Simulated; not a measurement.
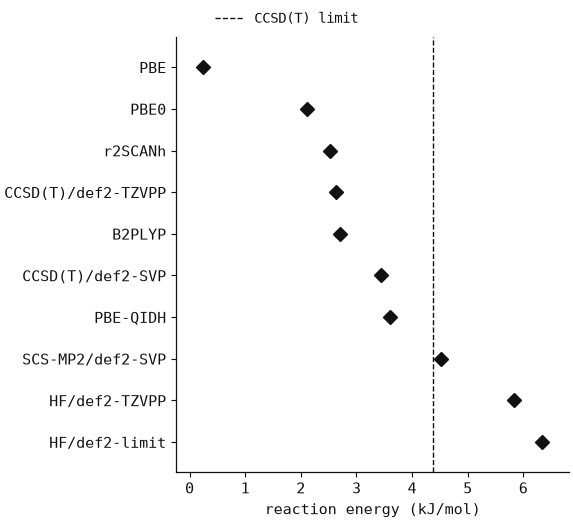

Electronic reaction energy of SnSiNH₇ ([SiH3][NH][SnH3]) + BSiNH₆ (B[SiH2]N) → BSi₂NH₈ (B[SiH2]N[SiH3]) + SnNH₅ ([NH2][SnH3]) (SMILES in brackets) at several levels (functionals in def2-TZVPP unless a basis is named), isolated molecules at PBE0-D4 triple-zeta geometries, minima by their frequencies, no zero-point or thermal terms. The line is frozen-core CCSD(T) at the basis limit (MP2 extrapolated from triple and quadruple zeta, plus CCSD(T) less MP2 in a smaller set). B2PLYP and PBE-QIDH hold a correlation term that converges slowly with the basis, so part of the distance to the limit is basis error. No dispersion term is added to B2PLYP and PBE-QIDH. The distance of CCSD(T)/def2-TZVPP, CCSD(T)/def2-SVP and SCS-MP2/def2-SVP to the limit includes basis error. Core potentials past Kr.

> What do zero-point energy and temperature add?

Zero-point change 0.7 kJ/mol; at 298.15 K and 1 bar the CCSD(T) limit plus thermal terms gives an enthalpy of reaction of 4.6 and a free energy of 7.1 kJ/mol (harmonic PBE0-D4 modes, ideal gas).

> Give the values.

```
             level  kJ/mol  less CCSD(T) limit
               PBE     0.2                −4.1
              PBE0     2.1                −2.3
           r2SCANh     2.5                −1.8
CCSD(T)/def2-TZVPP     2.6                −1.7
            B2PLYP     2.7                −1.7
  CCSD(T)/def2-SVP     3.4                −0.9
          PBE-QIDH     3.6                −0.8
  SCS-MP2/def2-SVP     4.5                 0.1
     HF/def2-TZVPP     5.8                 1.5
     HF/def2-limit     6.3                 2.0
     CCSD(T) limit     4.4                 0.0
```

Caveats: outer-core shells are correlated without core-valence functions, which makes the correlated values less sure; spin-orbit coupling is left out, and with Sn it can shift these values; one conformer of each flexible molecule.
